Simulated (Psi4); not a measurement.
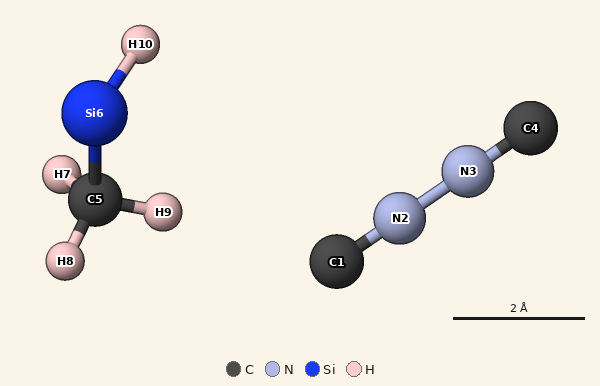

*The structure (ball-and-stick view, seen at a tilt; atoms are numbered from 1 in the order of the input).*

Bond lengths as drawn: C–H 1.09 to 1.10 Å, C–N 1.17 Å, C–Si 1.89 Å, H–Si 1.53 Å and N–N 1.27 Å.

## C3H4N2Si: interaction calculation (part 1 of 2)

- system: C3H4N2Si, SMILES [C-]#[N+][N+]#[C-].C[SiH]
- method: SAPT0/jun-cc-pVDZ, RHF (Psi4 1.11)

## The input (input.inp)
```
memory 1.6 GB

molecule m {
  0 1
  C     -0.609790     1.674090     0.264450
  N     -0.214360     0.588630     0.092920
  N      0.214160    -0.588700    -0.093000
  C      0.609980    -1.674030    -0.264370
  --
  0 1
  C      0.981210     4.676320     1.998290
  Si     1.647830     3.818930     3.548000
  H      1.768810     5.295830     1.550480
  H      0.102410     5.295660     2.181700
  H      0.734630     3.922320     1.239460
  H      2.797900     3.129850     2.809050
  symmetry c1
  no_reorient
  no_com
}

set basis jun-cc-pVDZ
set scf_type df

result = energy('sapt0')
print_variables()
```

Run on 1 thread of Intel Xeon @ 2.50GHz (Skylake/Cascade Lake), 160 GiB of memory available, shared host.

Run as:
```bash
psi4 -i input.inp -o input.out -n 1
```

## Log
```
Psi4 1.11 release

   => Loading Basis Set <=

    Name: JUN-CC-PVDZ
    Role: ORBITAL
    Keyword: BASIS

   => Loading Basis Set <=

    Name: JUN-CC-PVDZ
    Role: ORBITAL
    Keyword: BASIS

  //>>>>>>>>>>>>>>>>>>>>>>>>>>>>>>>>>>>//
  //              Dimer HF             //
  //<<<<<<<<<<<<<<<<<<<<<<<<<<<<<<<<<<<//

   => Loading Basis Set <=

    Name: JUN-CC-PVDZ
    Role: ORBITAL
    Keyword: BASIS

         ---------------------------------------------------------
                                   SCF
                              RHF Reference
                        1 Threads,   1525 MiB Core
         ---------------------------------------------------------

  ==> Geometry <==

    Molecular point group: c1
    Full point group: C1

    Geometry (in Angstrom), charge = 0, multiplicity = 1:

       Center              X                  Y                   Z               Mass
    ------------   -----------------  -----------------  -----------------  -----------------
         C           -0.609790000000     1.674090000000     0.264450000000    12.000000000000
         N           -0.214360000000     0.588630000000     0.092920000000    14.003074004430
         N            0.214160000000    -0.588700000000    -0.093000000000    14.003074004430
         C            0.609980000000    -1.674030000000    -0.264370000000    12.000000000000
         C            0.981210000000     4.676320000000     1.998290000000    12.000000000000
         SI           1.647830000000     3.818930000000     3.548000000000    27.976926534650
         H            1.768810000000     5.295830000000     1.550480000000     1.007825032230
         H            0.102410000000     5.295660000000     2.181700000000     1.007825032230
         H            0.734630000000     3.922320000000     1.239460000000     1.007825032230
         H            2.797900000000     3.129850000000     2.809050000000     1.007825032230

  Running in c1 symmetry.

  Rotational constants: A =      0.20212  B =      0.01314  C =      0.01250 [cm^-1]
  Rotational constants: A =   6059.41326  B =    393.87461  C =    374.83865 [MHz]
  Nuclear repulsion =  193.632042921680153

  Charge       = 0
  Multiplicity = 1
  Electrons    = 50
  Nalpha       = 25
  Nbeta        = 25

  ==> Algorithm <==

  SCF Algorithm Type is DF.
  DIIS enabled.
  MOM disabled.
  Fractional occupation disabled.
  Guess Type is SAD.
  Energy threshold   = 1.00e-08
  Density threshold  = 1.00e-08
  Integral threshold = 1.00e-12

  ==> Primary Basis <==

  Basis Set: JUN-CC-PVDZ
    Blend: JUN-CC-PVDZ
    Number of shells: 62
    Number of basis functions: 132
    Number of Cartesian functions: 138
    Spherical Harmonics?: true
    Max angular momentum: 2

   => Loading Basis Set <=

    Name: (JUN-CC-PVDZ AUX)
    Role: JKFIT
    Keyword: DF_BASIS_SCF

  ==> Integral Setup <==

  DFHelper Memory: AOs need 0.079 GiB; user supplied 1.118 GiB.
  SCF_SUBTYPE=INCORE selected. In-core MEM_DF algorithm will be used.
  Using in-core AOs.

  ==> MemDFJK: Density-Fitted J/K Matrices <==

    J tasked:                   Yes
    K tasked:                   Yes
    wK tasked:                   No
    Memory [MiB]:              1144
    Algorithm:                 Core
    Schwarz Cutoff:           1E-12
    Mask sparsity (%):       7.5528
    Fitting Condition:        1E-10

   => Auxiliary Basis Set <=

  Basis Set: (JUN-CC-PVDZ AUX)
    Blend: JUN-CC-PVDZ-JKFIT
    Number of shells: 210
    Number of basis functions: 608
    Number of Cartesian functions: 695
    Spherical Harmonics?: true
    Max angular momentum: 3

  Minimum eigenvalue in the overlap matrix is 1.6949863691E-05.
  Reciprocal condition number of the overlap matrix is 2.4034557572E-06.
    Using symmetric orthogonalization.

  ==> Pre-Iterations <==

  SCF Guess: Superposition of Atomic Densities via on-the-fly atomic UHF (no occupation information).

   -------------------------
    Irrep   Nso     Nmo
   -------------------------
     A        132     132
   -------------------------
    Total     132     132
   -------------------------

  ==> Iterations <==

                           Total Energy        Delta E     RMS |[F,P]|

   @DF-RHF iter SAD:  -511.86402540932278   -5.11864e+02   0.00000e+00
   @DF-RHF iter   1:  -513.46872498234472   -1.60470e+00   3.08590e-03 ADIIS/DIIS
   @DF-RHF iter   2:  -513.55191204382834   -8.31871e-02   1.40496e-03 ADIIS/DIIS
   @DF-RHF iter   3:  -513.56985513807979   -1.79431e-02   3.76388e-04 ADIIS/DIIS
   @DF-RHF iter   4:  -513.57144967691022   -1.59454e-03   1.91527e-04 ADIIS/DIIS
   @DF-RHF iter   5:  -513.57181938079930   -3.69704e-04   3.44706e-05 DIIS
   @DF-RHF iter   6:  -513.57184420217277   -2.48214e-05   6.75504e-06 DIIS
   @DF-RHF iter   7:  -513.57184546265944   -1.26049e-06   1.46011e-06 DIIS
   @DF-RHF iter   8:  -513.57184552067747   -5.80180e-08   3.15472e-07 DIIS
   @DF-RHF iter   9:  -513.57184552414810   -3.47063e-09   9.87028e-08 DIIS
   @DF-RHF iter  10:  -513.57184552445278   -3.04681e-10   4.70116e-08 DIIS
   @DF-RHF iter  11:  -513.57184552453828   -8.54925e-11   2.01504e-08 DIIS
   @DF-RHF iter  12:  -513.57184552455999   -2.17142e-11   9.86000e-09 DIIS
  Energy and wave function converged.

  ==> Post-Iterations <==

    Orbital Energies [Eh]
    ---------------------

    Doubly Occupied:

       1A    -68.792433     2A    -15.713855     3A    -15.711074
       4A    -11.358986     5A    -11.358195     6A    -11.213538
       7A     -6.137311     8A     -4.241055     9A     -4.239030
      10A     -4.237828    11A     -1.456992    12A     -1.273960
      13A     -1.057119    14A     -0.946022    15A     -0.697665
      16A     -0.697544    17A     -0.637181    18A     -0.561407
      19A     -0.555762    20A     -0.537381    21A     -0.524122
      22A     -0.491586    23A     -0.491382    24A     -0.437244
      25A     -0.316638

    Virtual:

      26A      0.014083    27A      0.052827    28A      0.055123
      29A      0.057757    30A      0.060085    31A      0.079168
      32A      0.083250    33A      0.093093    34A      0.101275
      35A      0.104702    36A      0.110132    37A      0.124410
      38A      0.127740    39A      0.130062    40A      0.137727
      41A      0.149961    42A      0.159766    43A      0.178307
      44A      0.182249    45A      0.226644    46A      0.235373
      47A      0.246154    48A      0.252871    49A      0.261075
      50A      0.278852    51A      0.284722    52A      0.304829
      53A      0.309689    54A      0.329421    55A      0.334594
      56A      0.339113    57A      0.363363    58A      0.389623
      59A      0.424405    60A      0.448346    61A      0.523114
      62A      0.539227    63A      0.556351    64A      0.566048
      65A      0.579843    66A      0.594954    67A      0.603532
      68A      0.618185    69A      0.661499    70A      0.682157
      71A      0.753605    72A      0.786852    73A      0.790420
      74A      0.819725    75A      0.823517    76A      0.881347
      77A      0.905806    78A      0.926128    79A      0.958157
      80A      0.966365    81A      0.986104    82A      1.098565
      83A      1.103895    84A      1.113369    85A      1.127180
      86A      1.204287    87A      1.224992    88A      1.236339
      89A      1.279099    90A      1.295739    91A      1.310302
      92A      1.314293    93A      1.318212    94A      1.330164
      95A      1.337609    96A      1.364724    97A      1.405736
      98A      1.406636    99A      1.492970   100A      1.518008
     101A      1.646918   102A      1.676122   103A      1.694736
     104A      1.718396   105A      1.741187   106A      1.776345
     107A      1.780911   108A      1.885995   109A      1.888251
     110A      1.915587   111A      1.926572   112A      1.930172
     113A      2.009637   114A      2.014637   115A      2.224610
     116A      2.236108   117A      2.247516   118A      2.248145
     119A      2.250346   120A      2.338213   121A      2.339450
     122A      2.384722   123A      2.405358   124A      2.429471
     125A      2.572560   126A      2.801239   127A      2.815647
     128A      2.848307   129A      3.290062   130A      3.291476
     131A      3.426590   132A      4.058344

    Final Occupation by Irrep:
              A
    DOCC [    25 ]
    NA   [    25 ]
    NB   [    25 ]

  @DF-RHF Final Energy:  -513.57184552455999

   => Energetics <=

    Nuclear Repulsion Energy =            193.6320429216801529
    One-Electron Energy =               -1087.0371567535078157
    Two-Electron Energy =                 379.8332683072677014
    Total Energy =                       -513.5718455245598761

Computation Completed

Properties will be evaluated at   0.000000,   0.000000,   0.000000 [a0]

Properties computed using the SCF density matrix

 Multipole Moments:

 ------------------------------------------------------------------------------------
     Multipole            Electronic (a.u.)      Nuclear  (a.u.)        Total (a.u.)
 ------------------------------------------------------------------------------------

 L = 1.  Multiply by 2.5417464519 to convert [e a0] to [Debye]
 Dipole X            :        -65.0247325           64.9316889           -0.0930436
 Dipole Y            :       -187.2832082          187.3974691            0.1142610
 Dipole Z            :       -131.7254421          131.2270230           -0.4984191
 Magnitude           :                                                    0.5197444

 ------------------------------------------------------------------------------------

	total time  =          2 seconds =       0.03 minutes

  //>>>>>>>>>>>>>>>>>>>>>>>>>>>>>>>>>>>//
  //            Monomer A HF           //
  //<<<<<<<<<<<<<<<<<<<<<<<<<<<<<<<<<<<//

  ==> Geometry <==

    Molecular point group: c1
    Full point group: C1

    Geometry (in Angstrom), charge = 0, multiplicity = 1:

       Center              X                  Y                   Z               Mass
    ------------   -----------------  -----------------  -----------------  -----------------
         C           -0.609790000000     1.674090000000     0.264450000000    12.000000000000
         N           -0.214360000000     0.588630000000     0.092920000000    14.003074004430
         N            0.214160000000    -0.588700000000    -0.093000000000    14.003074004430
         C            0.609980000000    -1.674030000000    -0.264370000000    12.000000000000
      Gh(C)           0.981210000000     4.676320000000     1.998290000000    12.000000000000
      Gh(SI)          1.647830000000     3.818930000000     3.548000000000    27.976926534650
      Gh(H)           1.768810000000     5.295830000000     1.550480000000     1.007825032230
      Gh(H)           0.102410000000     5.295660000000     2.181700000000     1.007825032230
      Gh(H)           0.734630000000     3.922320000000     1.239460000000     1.007825032230
      Gh(H)           2.797900000000     3.129850000000     2.809050000000     1.007825032230

  Running in c1 symmetry.

  Rotational constants: A =      0.20212  B =      0.01314  C =      0.01250 [cm^-1]
  Rotational constants: A =   6059.41326  B =    393.87461  C =    374.83865 [MHz]
  Nuclear repulsion =   82.079012321178936

  Charge       = 0
  Multiplicity = 1
  Electrons    = 26
  Nalpha       = 13
  Nbeta        = 13

  ==> Iterations <==

                           Total Energy        Delta E     RMS |[F,P]|

   @DF-RHF iter SAD:  -183.48799815300436   -1.83488e+02   0.00000e+00
   @DF-RHF iter   1:  -184.47945854292809   -9.91460e-01   1.61096e-03 ADIIS/DIIS
   @DF-RHF iter   2:  -184.50120437749831   -2.17458e-02   7.54313e-04 ADIIS/DIIS
   @DF-RHF iter   3:  -184.50465990176028   -3.45552e-03   3.68451e-04 ADIIS/DIIS
   @DF-RHF iter   4:  -184.50580607842372   -1.14618e-03   4.80172e-05 DIIS
   @DF-RHF iter   5:  -184.50584190514471   -3.58267e-05   8.81883e-06 DIIS
   @DF-RHF iter   6:  -184.50584354766593   -1.64252e-06   2.01477e-06 DIIS
   @DF-RHF iter   7:  -184.50584359181894   -4.41530e-08   3.87967e-07 DIIS
   @DF-RHF iter   8:  -184.50584359345379   -1.63485e-09   2.81968e-08 DIIS
   @DF-RHF iter   9:  -184.50584359346828   -1.44951e-11   8.40215e-09 DIIS
  Energy and wave function converged.

  ==> Post-Iterations <==

    Final Occupation by Irrep:
              A
    DOCC [    13 ]
    NA   [    13 ]
    NB   [    13 ]

  @DF-RHF Final Energy:  -184.50584359346828

   => Energetics <=

    Nuclear Repulsion Energy =             82.0790123211789364
    One-Electron Energy =                -410.5347092624168681
    Two-Electron Energy =                 143.9498533477696469
    Total Energy =                       -184.5058435934682848

Computation Completed

Properties will be evaluated at   0.000000,   0.000000,   0.000000 [a0]

Properties computed using the SCF density matrix

 Multipole Moments:

 ------------------------------------------------------------------------------------
     Multipole            Electronic (a.u.)      Nuclear  (a.u.)        Total (a.u.)
 ------------------------------------------------------------------------------------

 L = 1.  Multiply by 2.5417464519 to convert [e a0] to [Debye]
 Dipole X            :          0.0017362           -0.0004913            0.0012449
 Dipole Y            :          0.0008101           -0.0002457            0.0005645
 Dipole Z            :          0.0004203           -0.0001512            0.0002692
 Magnitude           :                                                    0.0013932

 ------------------------------------------------------------------------------------

	total time  =          2 seconds =       0.03 minutes

  //>>>>>>>>>>>>>>>>>>>>>>>>>>>>>>>>>>>//
  //            Monomer B HF           //
  //<<<<<<<<<<<<<<<<<<<<<<<<<<<<<<<<<<<//

  ==> Geometry <==

    Molecular point group: c1
    Full point group: C1

    Geometry (in Angstrom), charge = 0, multiplicity = 1:
```

The Psi4 run behind this (10 atoms in its input) took 13 s of wall time on one thread of Intel Xeon Platinum 8259CL (Skylake/Cascade Lake). The machine was shared, so the time is rough.
